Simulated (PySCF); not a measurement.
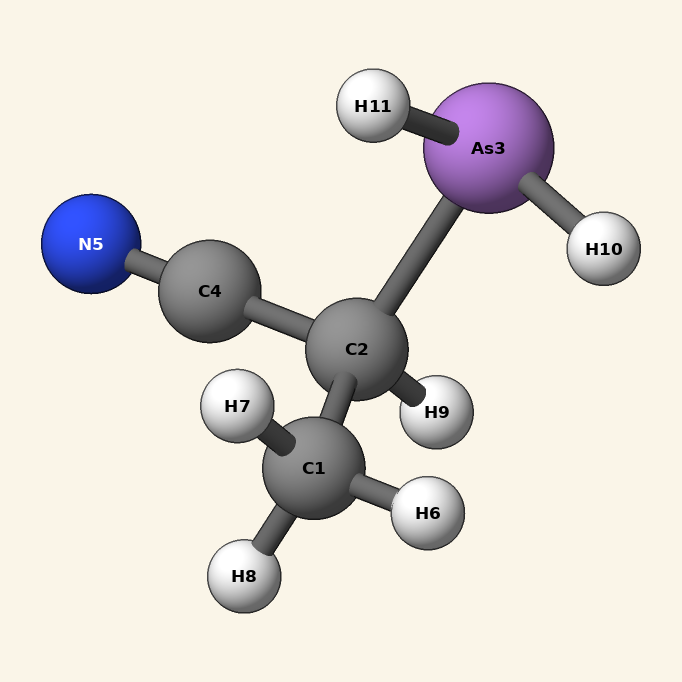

The questions are on isotropic NMR shieldings of the C atoms. The computed structure is the end point of a PBE0-D3(BJ)/def2-SVP optimisation. No frequency run is at hand to confirm it as a minimum. Level of theory: GIAO PBE0/pcSseg-1 NMR shielding, non-relativistic, IEF-PCM benzene (PySCF 2.14.0).

Give the isotropic NMR shieldings of the C atoms atom by atom.

| atom | σ (ppm) |
| --- | --- |
| C1 | 157.5 |
| C2 | 168.6 |
| C4 | 55.7 |

The PBE0/pcSseg-1 NMR shielding run behind this (11 atoms in its input) needed 12 s of wall time on one thread of AMD EPYC 7B13, with a peak memory of 0.76 GiB. The host was shared with other jobs, which can slow a run.
